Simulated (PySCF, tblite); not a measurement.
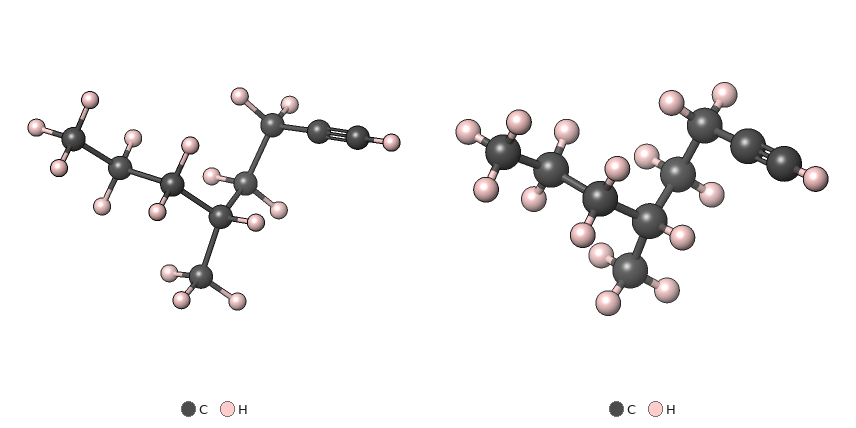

Both panels show the same species.

The computed structure is the end point of a GFN2-xTB optimisation. A GFN2-xTB frequency run at this geometry shows a minimum.

What does the picture show?

Formula C₉H₁₆. SMILES: `C#CCC[C@H](C)CCC`. It has no ring. Among its groups: alkyne. This geometry has C1 symmetry. Coordination: 2 C linear; 7 C tetrahedral.

More results for the same structure follow; atom numbers are the same in all pictures, views and colours differ.

### Geometry

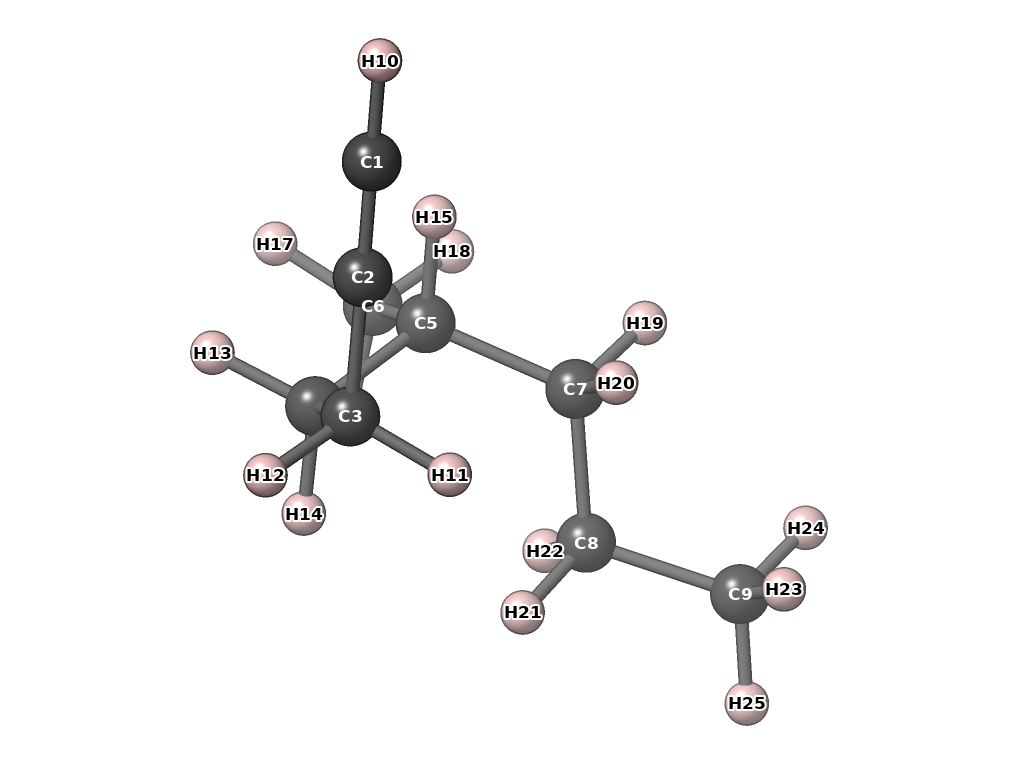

C4 lies behind C3. The molecule seen a little off the C3–C4 bond, C3 in front. Depth is shown by fading: the farther an atom, the more it takes the colour of the background. A GFN2-xTB frequency run at this geometry shows a minimum.

> What is the torsion angle C2–C3–C4–C5? The sign is positive where the front bond must turn clockwise to cover the back bond.

59°, synclinal (gauche). The bonds about C3–C4 are staggered.

### Electronic properties

A GFN2-xTB frequency run at this geometry shows a minimum. Level of theory: PBE0/pcSseg-1, gas phase (PySCF 2.14.0).

> What is the HOMO energy (Kohn–Sham orbital)?

−7.65 eV.

> Estimate the LUMO energy (Kohn–Sham orbital).

1.08 eV.

> What is the dipole moment?

0.68 D.

### NMR shielding

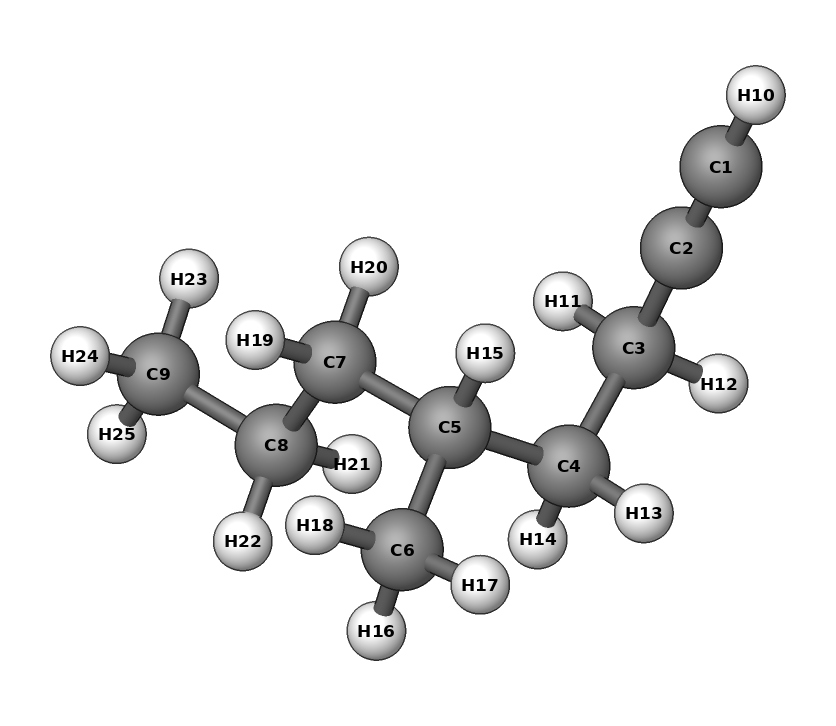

A GFN2-xTB frequency run at this geometry shows a minimum. Method: GIAO PBE0/pcSseg-1 NMR shielding, non-relativistic, gas phase (PySCF 2.14.0). Principal shieldings σ11 ≤ σ22 ≤ σ33, span Ω = σ33 − σ11, skew κ = 3(σiso − σ22)/Ω.

> Which C atom has the most anisotropic shielding?

C2, with a span of 298 ppm.

Give the shielding tensors of the C atoms.

```csv
atom,σ11,σ22,σ33,σiso,Ω,κ
C1,37.2,41.2,255.8,111.4,218.6,0.96
C2,−3.6,3.0,294.7,98.0,298.3,0.96
C3,154.6,170.7,181.5,168.9,27.0,−0.20
C4,137.9,148.7,169.9,152.2,32.0,0.32
C5,148.3,156.6,161.2,155.4,12.9,−0.28
C6,141.8,162.0,188.9,164.2,47.2,0.14
C7,131.2,148.2,170.2,149.9,39.0,0.13
C8,164.9,170.1,172.5,169.2,7.6,−0.38
C9,158.6,162.0,188.3,169.6,29.7,0.77
```

Shieldings and span in ppm.

### Bond orders

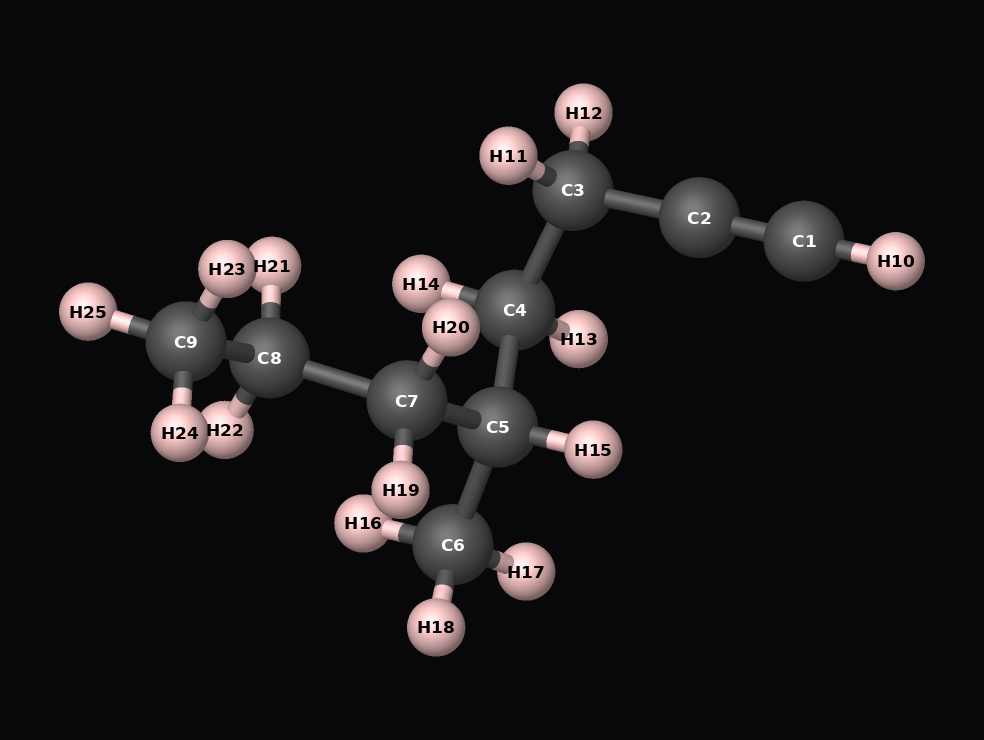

Every bond is drawn as one stick. A GFN2-xTB frequency run at this geometry shows a minimum. Method: PBE0/pcSseg-1 (PySCF 2.14.0).

List the Mayer bond orders of C1–C2, C2–C3, C3–C4, C4–C5, C5–C6, C5–C7, C7–C8, C8–C9 (bonds between heavy atoms, one of each equivalent set).

```csv
bond,Mayer order,length (Å)
C1–C2,2.57,1.197
C2–C3,1.06,1.449
C3–C4,1.06,1.533
C4–C5,1.00,1.533
C5–C6,1.04,1.529
C5–C7,1.04,1.536
C7–C8,1.01,1.528
C8–C9,1.07,1.524
```

Wall time with 25 atoms in the input: PBE0/pcSseg-1 NMR shielding in PySCF, 47 s, on one thread of Arm Neoverse V1. The hosts were shared with other jobs, which can slow a run.
